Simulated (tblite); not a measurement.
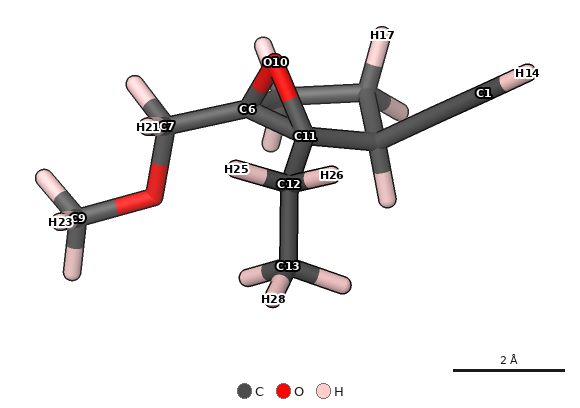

C$_{11}$H$_{16}$O$_{2}$, before the relaxation. A stick model, seen from a free direction.

These are results of GFN2-xTB geometry optimisation, gas phase (tblite), not measurements.

```xyz
29

C    -3.9152    1.4596   -0.7555
C    -2.9371    1.1196   -0.1822
C    -1.7179    0.6861    0.5508
C    -1.0768    1.8406    1.3375
C     0.4311    1.5480    1.2850
C     0.6257    0.8304   -0.0286
C     1.9501    0.2147   -0.3395
O     2.1861   -0.8575    0.5807
C     3.4227   -1.5130    0.3172
O    -0.0434    1.4152   -1.1489
C    -0.7044    0.3112   -0.4980
C    -0.8707   -0.9066   -1.3548
C    -0.9288   -2.1932   -0.5463
H    -4.7949    1.7735   -1.2789
H    -1.9357   -0.1477    1.2134
H    -1.4444    1.8841    2.3890
H    -1.2806    2.8102    0.8851
H     1.0118    2.4701    1.3294
H     0.7273    0.9088    2.1191
H     2.7462    0.9628   -0.2149
H     1.9812   -0.1592   -1.3595
H     3.5443   -2.3114    1.0468
H     3.4243   -1.9379   -0.6750
H     4.2423   -0.8130    0.4218
H    -0.0481   -0.9712   -2.0796
H    -1.7946   -0.8117   -1.9422
H    -0.0350   -2.3116    0.0724
H    -0.9842   -3.0534   -1.2271
H    -1.8011   -2.2197    0.0936
```

Q: What does the optimiser find from here?

A: Over 74 geometry steps the energy falls by 21.4 kJ/mol. H27 moves most after the best rigid fit: 0.23 Å. By element the largest moves are H 0.23 Å, C 0.14 Å, O 0.08 Å. Near-neighbour distances that change, for instance: C2–C3 1.487 → 1.446 Å, O10–C11 1.442 → 1.410 Å, C6–C11 1.503 → 1.471 Å, C4–H16 1.115 → 1.088 Å. Bond angles that change, for instance: C2–C3–C11 106.3° → 112.9°, C11–C3–H15 111.6° → 107.8°, O10–C11–C12 114.5° → 118.1°.

History of the run:

| step | E − E(0), kJ/mol |
| --- | --- |
| 0 | 0.00 |
| 1 | -0.03 |
| 2 | -14.06 |
| 3 | -16.65 |
| 4 | -17.65 |
| 5 | -18.62 |
| 6 | -18.99 |
| 7 | -19.20 |
| 8 | -19.35 |
| 9 | -19.47 |
| 10 | -19.55 |
| 13 | -19.73 |
| 17 | -19.96 |
| 20 | -20.14 |
| 23 | -20.30 |
| 27 | -20.53 |
| 30 | -20.65 |
| 34 | -20.82 |
| 37 | -20.92 |
| 40 | -20.99 |
| 44 | -21.07 |
| 47 | -21.12 |
| 50 | -21.18 |
| 54 | -21.22 |
| 57 | -21.26 |
| 61 | -21.29 |
| 64 | -21.32 |
| 67 | -21.34 |
| 71 | -21.36 |
| 74 | -21.37 |

The structure at the end:

```xyz
29

C    -4.0090    1.4818   -0.6474
C    -2.9912    1.1337   -0.1231
C    -1.7431    0.7279    0.4850
C    -1.0727    1.8608    1.2878
C     0.4244    1.5340    1.2712
C     0.6220    0.8291   -0.0597
C     1.9528    0.1760   -0.3402
O     2.1326   -0.9017    0.5521
C     3.3674   -1.5487    0.3779
O    -0.0366    1.4463   -1.1385
C    -0.6776    0.3396   -0.5451
C    -0.8906   -0.8938   -1.3867
C    -0.7888   -2.1742   -0.5613
H    -4.9058    1.7865   -1.0974
H    -1.9183   -0.1410    1.1292
H    -1.4736    1.9369    2.2968
H    -1.2457    2.8046    0.7694
H     1.0394    2.4298    1.3560
H     0.6958    0.8375    2.0660
H     2.7581    0.9170   -0.2069
H     1.9827   -0.1735   -1.3827
H     3.3976   -2.3627    1.0994
H     3.4639   -1.9549   -0.6367
H     4.2037   -0.8635    0.5623
H    -0.1404   -0.8997   -2.1798
H    -1.8740   -0.8234   -1.8594
H     0.1381   -2.1797    0.0077
H    -0.8071   -3.0422   -1.2158
H    -1.6236   -2.2548    0.1309
```

The end point in the same view:

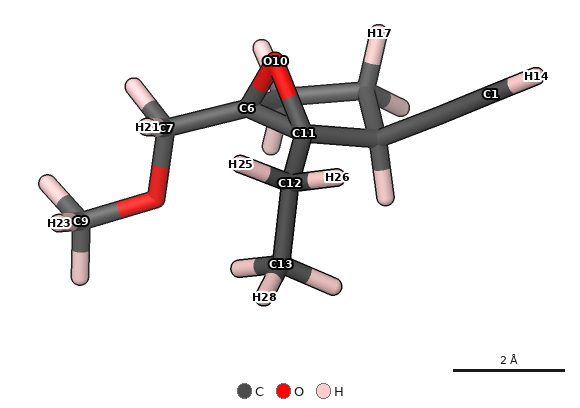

Run time: the GFN2-xTB geometry optimisation behind this (29 atoms in its input) took 1.1 s of wall time on 2 threads of AMD EPYC 7B13, with a peak memory of 0.19 GiB. The host was shared, so the time is rough.
